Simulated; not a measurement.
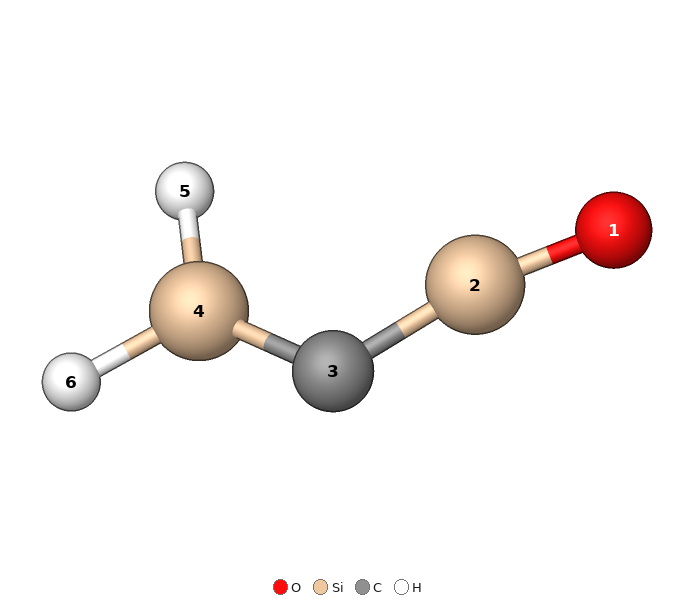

The geometry was computed by an optimisation with PBE0-D4/def2-TZVP. No frequency run is at hand to confirm it as a minimum.

Describe the coordination of atom 3.

Answer. C3 has 2 neighbours (Si2 at 1.69, Si4 at 1.70 Å); the arrangement is bent.

Describe the coordination of atom 4.

Answer. Si4 has 3 neighbours (C3 at 1.70, H5 at 1.49, H6 at 1.48 Å); the arrangement is trigonal planar.

Time and hardware: the PBE0-D4/def2-TZVP run behind this (6 atoms in its input) took 25 s of wall time on 2 threads of Arm Neoverse V2. The host was shared, and the program was a development build.
